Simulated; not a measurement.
## Single-point calculation, with input and output: LaOF

System: LaOF (slab, 6 atoms in the cell).
Method: DFT, PBE, dispersion d3bj, plane waves, PAW.

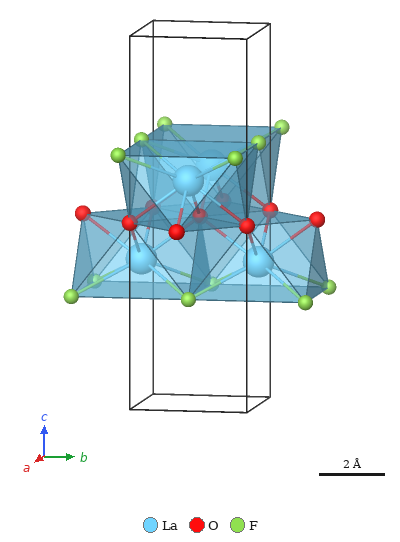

Figure 1. The structure (polyhedral view of the cell of the calculation, with the vacuum cut short, seen slightly off an axis; polyhedra are completed across the faces of the cell).

### The input
```yaml
crystal:
  lattice:
    - [3.7151745174, 0.0, 0.0]
    - [0.0, 3.7151745174, 0.0]
    - [0.0, 0.0, 34.0]
  atoms:
    - { symbol: La, position: [0.0, 0.5, 0.5403045701] }
    - { symbol: La, position: [0.5, 0.0, 0.4596954299] }
    - { symbol: O, position: [0.0, 0.0, 0.5] }
    - { symbol: O, position: [0.5, 0.5, 0.5] }
    - { symbol: F, position: [0.5, 0.0, 0.5695285088] }
    - { symbol: F, position: [0.0, 0.5, 0.4304714912] }
  periodic: [true, true, false]
basis:
  ecutwfc: "400 K"
kpoints:
  mp_grid: { grid: [6, 6, 1] }
hamiltonian:
  xc: pbe
  dispersion: d3bj
scf:
  occupations: { method: gaussian, width: 0.02 }
  max_iter: 50
output:
  forces: true
  eigenvalues: true
  stress: true
```

Launch command:
```bash
dft run input.yaml --threads 2 --pin off --max-ram 5632MiB --backend cpu --events-out ev --progress --plain --runs-dir out
```

### Log
```
Error: inconsistent input (basis.ecutwfc, kpoints): the smallest per-k basis holds n_pw = 0 plane waves (k-point 1, counted from 0 among those solved) but the deck needs at least 25 band(s) per channel, and no run solves more bands than the smallest per-k basis has plane waves; raise basis.ecutwfc until the smallest per-k basis, which caps the automatic band count, holds at least 25 plane waves
```

### What the run reported

- outcome: refused by the program
- hardware: 2 threads of Arm Neoverse V2, 24 GiB of memory available, shared host

### What went wrong

A setting was made wrong on purpose: a cutoff in the wrong unit (`basis.ecutwfc`). The program refused the input: “inconsistent input (basis.ecutwfc, kpoints): the smallest per-k basis holds n_pw = 0 plane waves (k-point 1, counted from 0 among those solved) but the deck needs at least 25 band(s) per channel, and no run solves more bands than the smallest per-k basis has plane waves …”

The run behind this (6 atoms in its input) lasted 0.05 s of wall time on 2 threads of Arm Neoverse V2. The machine was shared, and the program was a development build.
